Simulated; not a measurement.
# Geometry relaxation of BSiH₅ClF

BSiH₅ClF, computed with RHF/def2-SVP.

The input holds or restrains some coordinates. It belongs to a series of runs on one base structure; here: pulled along the bonds that form and break, towards end B. Figures and captions count atoms from 1; the log counts them from 0 in places.

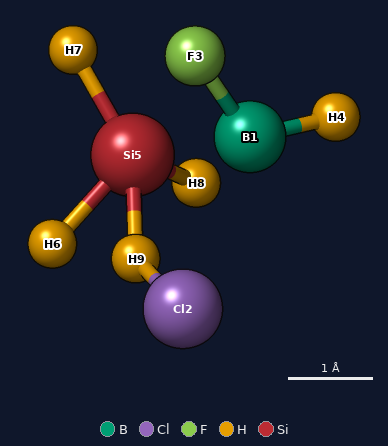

Fig. 1: The starting structure (ball-and-stick view, seen at a tilt; atoms are numbered from 1 in the order of the input).

**Input file**
```yaml
crystal:
  periodic: [false, false, false]
  atoms:
    - { symbol: B, position_ang: [0.0, 0.0, 0.0] }
    - { symbol: Cl, position_ang: [0.0, 0.0, 2.21] }
    - { symbol: F, position_ang: [1.1431, 0.0, -0.66] }
    - { symbol: H, position_ang: [-1.0305, 0.0, -0.595] }
    - { symbol: Si, position_ang: [0.1008, 2.1328, 0.7095] }
    - { symbol: H, position_ang: [0.6771, 2.1737, 2.0503] }
    - { symbol: H, position_ang: [0.9351, 2.9107, -0.2019] }
    - { symbol: H, position_ang: [-1.2441, 2.7001, 0.741] }
    - { symbol: H, position_ang: [0.061, 1.2895, 1.8528] }
basis:
  gaussian: { orbitals: def2-SVP }
hamiltonian:
  xc: hf
relax:
  f_tol: 0.15
  max_steps: 25
  restrain:
    - { distance: [0, 4], at: 1.95, k: 30.0 }
    - { distance: [8, 1], at: 1.37, k: 30.0 }
    - { distance: [0, 1], at: 3.06, k: 30.0 }
    - { distance: [8, 4], at: 2.66, k: 30.0 }
```

Hardware: 1 thread of Arm Neoverse V1, 24 GiB of memory available, shared host.

Run as:
```bash
dft run input.yaml --threads 1 --pin off --max-ram 2048MiB --backend cpu --events-out ev --progress --plain --runs-dir out
```

**What the program printed**
```
The last accepted step is kept in [file] (removed where the run ends without a failure and the disk answers)
Engine: dft, aarch64-unknown-linux-gnu
Functional definition: HF
  exchange = exact_x
  correlation = 0
921 factors; integrals over basis functions are off by at most 4.0e-4 eV
mean field evaluation 1: about -23806.1073 eV, gradient 2.6e1 eV
mean field evaluation 2: about -23806.2074 eV, gradient 2.6e1 eV
mean field evaluation 4: about -23808.1936 eV, gradient 3.1e0 eV
mean field evaluation 8: about -23808.2457 eV, gradient 2.6e-1 eV
mean field -23808.24669609 eV, -874.9369282721 hartree, gradient 3.7e-5 eV, S^2 0.000000; 0 other end points of the search recorded, 0 dependent functions left out
the calculation of the forces begins
reference -23808.24669609 eV, -874.9369282721 hartree; 25, 25 occupied and 64, 64 virtual orbitals, 921 factors
relax step   1: F+E_penalty+E_count = -23808.24669609 eV  Δ(F+E_penalty+E_count) = +0.000e0 eV  max|allowed force component| = 8.484e0 eV/Å  E_restraint = 35.21981396 eV  max|allowed force component, restraints' pulls added| = 4.122e1 eV/Å  Δτ_max = 0.0000 Å  (40 SCF iters, accepted)
  distance B 0 - Si 4 = 2.2500 Å
  distance H 8 - Cl 1 = 1.3394 Å
  distance B 0 - Cl 1 = 2.2100 Å
  distance H 8 - Si 4 = 1.4212 Å
these checks for a lower state are left out or cut short: starts, cluster_reference, orbital_swaps, neighbouring_geometries, increment
921 factors; integrals over basis functions are off by at most 5.6e-4 eV
mean field evaluation 16: about -23811.0390 eV, gradient 1.1e-2 eV
mean field -23811.16106844 eV, -875.0440294804 hartree, gradient 7.6e-5 eV, S^2 0.000000; 0 other end points of the search recorded, 0 dependent functions left out
the calculation of the forces begins
reference -23811.16106844 eV, -875.0440294804 hartree; 25, 25 occupied and 64, 64 virtual orbitals, 921 factors
relax step   2: F+E_penalty+E_count = -23811.16106844 eV  Δ(F+E_penalty+E_count) = -2.914e0 eV  max|allowed force component| = 5.661e0 eV/Å  E_restraint = 17.05604955 eV  max|allowed force component, restraints' pulls added| = 2.353e1 eV/Å  Δτ_max = 0.1944 Å  (41 SCF iters, accepted)
  distance B 0 - Si 4 = 2.1622 Å
  distance H 8 - Cl 1 = 1.3199 Å
  distance B 0 - Cl 1 = 2.5004 Å
  distance H 8 - Si 4 = 1.7789 Å
these checks for a lower state are left out or cut short: starts, cluster_reference, orbital_swaps, neighbouring_geometries, increment
921 factors; integrals over basis functions are off by at most 7.1e-4 eV
mean field -23812.21191979 eV, -875.0826475552 hartree, gradient 5.2e-5 eV, S^2 0.000000; 0 other end points of the search recorded, 0 dependent functions left out
the calculation of the forces begins
reference -23812.21191979 eV, -875.0826475552 hartree; 25, 25 occupied and 64, 64 virtual orbitals, 921 factors
relax step   3: F+E_penalty+E_count = -23812.21191979 eV  Δ(F+E_penalty+E_count) = -1.051e0 eV  max|allowed force component| = 4.158e0 eV/Å  E_restraint = 6.48889144 eV  max|allowed force component, restraints' pulls added| = 1.471e1 eV/Å  Δτ_max = 0.1947 Å  (33 SCF iters, accepted)
  distance B 0 - Si 4 = 2.0651 Å
  distance H 8 - Cl 1 = 1.2949 Å
  distance B 0 - Cl 1 = 2.7504 Å
  distance H 8 - Si 4 = 2.0962 Å
these checks for a lower state are left out or cut short: starts, cluster_reference, orbital_swaps, neighbouring_geometries, increment
921 factors; integrals over basis functions are off by at most 1.2e-3 eV
mean field evaluation 32: about -23812.8623 eV, gradient 1.3e-3 eV
mean field -23812.86231653 eV, -875.1065491947 hartree, gradient 5.1e-5 eV, S^2 0.000000; 0 other end points of the search recorded, 0 dependent functions left out
the calculation of the forces begins
reference -23812.86231653 eV, -875.1065491947 hartree; 25, 25 occupied and 64, 64 virtual orbitals, 921 factors
relax step   4: F+E_penalty+E_count = -23812.86231653 eV  Δ(F+E_penalty+E_count) = -6.504e-1 eV  max|allowed force component| = 4.765e0 eV/Å  E_restraint = 1.53553766 eV  max|allowed force component, restraints' pulls added| = 7.667e0 eV/Å  Δτ_max = 0.1947 Å  (33 SCF iters, accepted)
  distance B 0 - Si 4 = 1.9970 Å
  distance H 8 - Cl 1 = 1.3005 Å
  distance B 0 - Cl 1 = 2.9544 Å
  distance H 8 - Si 4 = 2.3698 Å
these checks for a lower state are left out or cut short: starts, cluster_reference, orbital_swaps, neighbouring_geometries, increment
921 factors; integrals over basis functions are off by at most 1.1e-3 eV
mean field -23813.57533552 eV, -875.1327521592 hartree, gradient 6.0e-5 eV, S^2 0.000000; 0 other end points of the search recorded, 0 dependent functions left out
the calculation of the forces begins
reference -23813.57533552 eV, -875.1327521592 hartree; 25, 25 occupied and 64, 64 virtual orbitals, 921 factors
relax step   5: F+E_penalty+E_count = -23813.57533552 eV  Δ(F+E_penalty+E_count) = -7.130e-1 eV  max|allowed force component| = 3.284e0 eV/Å  E_restraint = 0.17343176 eV  max|allowed force component, restraints' pulls added| = 2.706e0 eV/Å  Δτ_max = 0.1947 Å  (34 SCF iters, accepted)
  distance B 0 - Si 4 = 1.9841 Å
  distance H 8 - Cl 1 = 1.3305 Å
  distance B 0 - Cl 1 = 3.0590 Å
  distance H 8 - Si 4 = 2.5660 Å
these checks for a lower state are left out or cut short: starts, cluster_reference, orbital_swaps, neighbouring_geometries, increment
921 factors; integrals over basis functions are off by at most 6.3e-4 eV
mean field -23814.05322541 eV, -875.1503142888 hartree, gradient 6.5e-5 eV, S^2 0.000000; 0 other end points of the search recorded, 0 dependent functions left out
the calculation of the forces begins
reference -23814.05322541 eV, -875.1503142888 hartree; 25, 25 occupied and 64, 64 virtual orbitals, 921 factors
relax step   6: F+E_penalty+E_count = -23814.05322541 eV  Δ(F+E_penalty+E_count) = -4.779e-1 eV  max|allowed force component| = 1.776e0 eV/Å  E_restraint = 0.06044626 eV  max|allowed force component, restraints' pulls added| = 5.745e-1 eV/Å  Δτ_max = 0.1976 Å  (33 SCF iters, accepted)
  distance B 0 - Si 4 = 1.9929 Å
  distance H 8 - Cl 1 = 1.3279 Å
  distance B 0 - Cl 1 = 3.0773 Å
  distance H 8 - Si 4 = 2.6709 Å
these checks for a lower state are left out or cut short: starts, cluster_reference, orbital_swaps, neighbouring_geometries, increment
921 factors; integrals over basis functions are off by at most 6.0e-4 eV
mean field -23814.08730017 eV, -875.1515665130 hartree, gradient 6.5e-5 eV, S^2 0.000000; 0 other end points of the search recorded, 0 dependent functions left out
the calculation of the forces begins
reference -23814.08730017 eV, -875.1515665130 hartree; 25, 25 occupied and 64, 64 virtual orbitals, 921 factors
relax step   7: F+E_penalty+E_count = -23814.08730017 eV  Δ(F+E_penalty+E_count) = -3.407e-2 eV  max|allowed force component| = 1.575e0 eV/Å  E_restraint = 0.05788812 eV  max|allowed force component, restraints' pulls added| = 1.241e-1 eV/Å  Δτ_max = 0.1998 Å  (32 SCF iters, accepted)
  distance B 0 - Si 4 = 1.9872 Å
  distance H 8 - Cl 1 = 1.3224 Å
  distance B 0 - Cl 1 = 3.0646 Å
  distance H 8 - Si 4 = 2.6736 Å
921 factors; integrals over basis functions are off by at most 6.0e-4 eV
mean field evaluation 64: about -23814.0808 eV, gradient 6.2e-1 eV
```

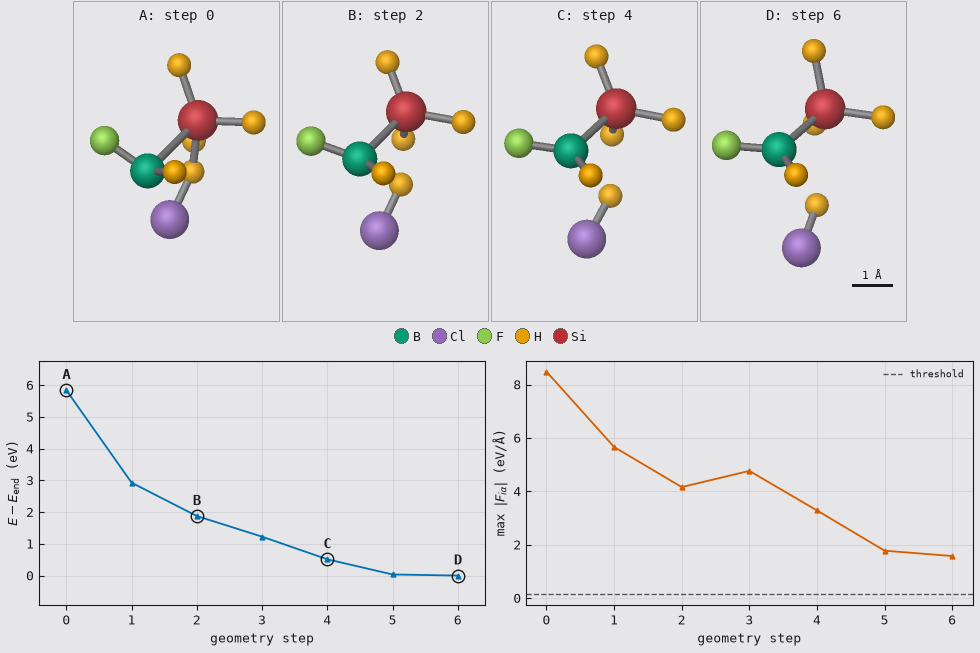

Fig. 2: Frames of the restrained relaxation (ball-and-stick view, seen at an oblique angle) above the curves, on which the letters mark them (the first geometry is step 0 here and step 1 in the log).

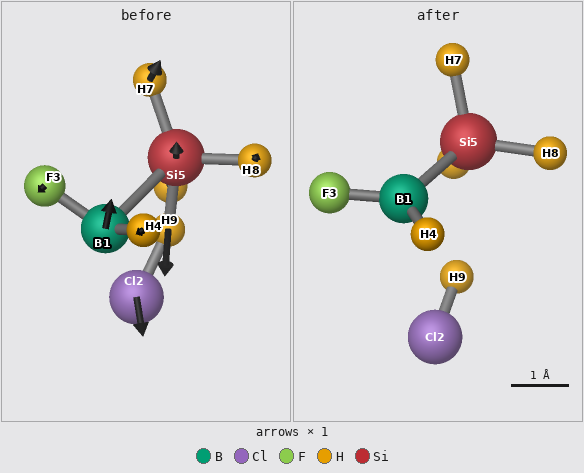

Fig. 3: Before (left) and after (right) the restrained relaxation, at one scale (ball-and-stick view, seen at an oblique angle). The black arrows give the displacements, at true length. H9 moves most after the best rigid fit: 0.94 Å. By element the largest moves are H 0.94 Å, Cl 0.72 Å, B 0.55 Å, Si 0.32 Å, F 0.17 Å. Among the contacts that change: Si5–H9 1.421 → 2.674 Å, B1–Si5 2.250 → 1.987 Å, Si5–H6 1.460 → 1.490 Å, Si5–H7 1.460 → 1.484 Å. Bonds break: Si5–H9 (1.42 → 2.67 Å). Among the angles that change: F3–B1–Si5 96.8° → 119.7°, H4–B1–Si5 101.3° → 123.4°, H6–Si5–H7 109.4° → 105.7°. The energy falls by 5.841 eV in 6 geometry steps. The largest force component goes from 8.5 to 1.6 eV/Å. (Atoms are counted from 1 in the order of the input.)

```
mean field -23814.08730017 eV, -875.1515665130 hartree, gradient 6.5e-5 eV, S^2 0.000000; 1 other end points of the search recorded, 0 dependent functions left out
the calculation of the forces begins
reference -23814.08730017 eV, -875.1515665130 hartree; 25, 25 occupied and 64, 64 virtual orbitals, 921 factors
Total energy: -23814.08730017 eV, -875.1515665130 hartree
Atom 0 at     0.076748     0.443237    -0.280668 Å, force    -0.040592    -1.081890    -0.630052 eV/Å
Atom 1 at    -0.328188    -0.472950     2.615599 Å, force     0.401100     1.412083     0.106337 eV/Å
Atom 2 at     1.207791    -0.158567    -0.604942 Å, force    -0.057976     0.087296     0.115551 eV/Å
Atom 3 at    -0.936318    -0.142958    -0.542990 Å, force    -0.005070    -0.013134    -0.017656 eV/Å
Atom 4 at     0.115591     2.299467     0.427842 Å, force     0.155199     1.299368     0.149885 eV/Å
Atom 5 at     0.910627     2.402538     1.683200 Å, force    -0.017013    -0.073984     0.053529 eV/Å
Atom 6 at     0.779380     3.205164    -0.542118 Å, force    -0.019920     0.034197    -0.079153 eV/Å
Atom 7 at    -1.238130     2.838330     0.715329 Å, force    -0.010222    -0.088744     0.017717 eV/Å
Atom 8 at     0.055000     0.792539     2.635448 Å, force    -0.405505    -1.575192     0.283842 eV/Å
Dipole moment:    -0.103083     0.233557     0.077180 e Å
```

**Trajectory as extended XYZ (Å, eV, eV/Å), 7 frames, from step=1 to step=7**
```
9
Properties=species:S:1:pos:R:3:forces:R:3 step=1 energy=-23808.24670
B     0.0000    0.0000    0.0000   -0.0649   6.6869  -0.4307
Cl    0.0000    0.0000    2.2100   -0.9761  -5.8350   2.1935
F     1.1431    0.0000   -0.6600    1.2212  -2.6311  -0.0775
H    -1.0305    0.0000   -0.5950   -0.4666  -1.9169   0.6307
Si    0.1008    2.1328    0.7095   -0.8444   3.3475  -8.4838
H     0.6771    2.1737    2.0503    0.3144   1.4427   0.4257
H     0.9351    2.9107   -0.2019    0.4555   0.7353   0.0728
H    -1.2441    2.7001    0.7410   -0.4311   0.6072   0.5303
H     0.0610    1.2895    1.8528    0.7921  -2.4366   5.1390
9
Properties=species:S:1:pos:R:3:forces:R:3 step=2 energy=-23811.16107
B    -0.0020    0.1216   -0.1078    0.4887   5.6610  -0.1635
Cl   -0.0102   -0.0735    2.3849   -0.6840  -2.7316   0.9647
F     1.1678   -0.0264   -0.6760    0.8119  -2.3201  -0.2866
H    -1.0434   -0.0184   -0.6027   -0.7959  -2.0073  -0.0318
Si    0.0958    2.1813    0.5427   -1.2545  -1.5151   0.4959
H     0.6683    2.1863    2.0229   -0.0912   1.2506  -1.4781
H     0.9517    2.9331   -0.2200    1.5287   1.8447  -1.4378
H    -1.2506    2.7094    0.7411   -0.3913   0.5949  -0.0245
H     0.0651    1.1933    2.0217    0.3876  -0.7770   1.9617
9
Properties=species:S:1:pos:R:3:forces:R:3 step=3 energy=-23812.21192
B     0.0013    0.2399   -0.2122    0.3500   3.6725  -0.2225
Cl   -0.0186   -0.1367    2.5121   -0.4999  -1.7545   0.5256
F     1.1804   -0.0516   -0.6833    0.5256  -1.8472  -0.3115
H    -1.0531   -0.0426   -0.6072   -0.5816  -1.7487  -0.1776
Si    0.0808    2.2073    0.4104   -1.5233  -2.1419   4.1584
H     0.6650    2.1985    1.9941   -0.2723   0.9870  -2.3389
H     0.9745    2.9592   -0.2446    2.1101   2.4162  -2.0219
H    -1.2548    2.7156    0.7365   -0.3128   0.5693  -0.4179
H     0.0671    1.1173    2.2010    0.2041  -0.1527   0.8062
9
Properties=species:S:1:pos:R:3:forces:R:3 step=4 energy=-23812.86232
B     0.0055    0.3403   -0.2996    0.1529   1.3088  -0.5708
Cl   -0.0311   -0.2192    2.6011   -0.2977  -0.5684   0.2391
F     1.1849   -0.0823   -0.6843   -0.0735  -1.1171  -0.1215
H    -1.0578   -0.0743   -0.6073    0.0158  -1.1536  -0.0779
Si    0.0613    2.2349    0.3291   -0.7120  -1.0887   4.7653
H     0.6599    2.2163    1.9388   -0.3912   0.5877  -2.4490
H     1.0084    3.0032   -0.2800    1.5409   2.0119  -1.6308
H    -1.2631    2.7287    0.7222   -0.3154   0.5658  -0.6071
H     0.0744    1.0592    2.3867    0.0802  -0.5465   0.4528
9
Properties=species:S:1:pos:R:3:forces:R:3 step=5 energy=-23813.57534
B     0.0078    0.4065   -0.3441    0.0651  -0.1967  -0.5744
Cl   -0.0542   -0.3147    2.6280   -0.0262   1.0172   0.1706
F     1.1714   -0.1163   -0.6783   -0.3193  -0.4567  -0.0382
H    -1.0437   -0.1114   -0.6000    0.2863  -0.4887  -0.0280
Si    0.0677    2.2683    0.3391    0.0279  -0.1167   3.2841
H     0.6508    2.2389    1.8367   -0.2372   0.2877  -1.6074
H     1.0276    3.0673   -0.3283    0.5185   1.1606  -0.9504
H    -1.2774    2.7615    0.6804   -0.1901   0.4867  -0.5543
H     0.0925    1.0066    2.5733   -0.1250  -1.6934   0.2979
9
Properties=species:S:1:pos:R:3:forces:R:3 step=6 energy=-23814.05322
B     0.0259    0.4430   -0.3110   -0.0204  -0.9067  -0.4058
Cl   -0.1472   -0.4508    2.6286    0.2433   1.4613   0.2121
F     1.1494   -0.1499   -0.6609    0.0500  -0.0748  -0.0122
H    -0.9965   -0.1394   -0.5526    0.0292   0.0140  -0.0120
Si    0.1072    2.2871    0.4401   -0.2513   1.3333  -0.0672
H     0.7557    2.3269    1.7842   -0.0888   0.0868  -0.0978
H     0.9141    3.1764   -0.4408   -0.0376  -0.0218   0.0372
H    -1.2807    2.8638    0.5280    0.3782  -0.1160   0.1571
H     0.1146    0.8496    2.6912   -0.3026  -1.7761   0.1887
9
Properties=species:S:1:pos:R:3:forces:R:3 step=7 energy=-23814.08730
B     0.0767    0.4432   -0.2807   -0.0406  -1.0819  -0.6301
Cl   -0.3282   -0.4729    2.6156    0.4011   1.4121   0.1063
F     1.2078   -0.1586   -0.6049   -0.0580   0.0873   0.1156
H    -0.9363   -0.1430   -0.5430   -0.0051  -0.0131  -0.0177
Si    0.1156    2.2995    0.4278    0.1552   1.2994   0.1499
H     0.9106    2.4025    1.6832   -0.0170  -0.0740   0.0535
H     0.7794    3.2052   -0.5421   -0.0199   0.0342  -0.0792
H    -1.2381    2.8383    0.7153   -0.0102  -0.0887   0.0177
H     0.0550    0.7925    2.6354   -0.4055  -1.5752   0.2838
```

**Results in brief**

- outcome: converged under the restraints of the input
- total energy: −23814.0873 eV
- mean-field energy: −23814.0873 eV
- largest force (length of the vector) at the end, held atoms and coordinates included: 1.651 eV/Å
- wall time: 17 s
- peak memory: 0.16 GiB
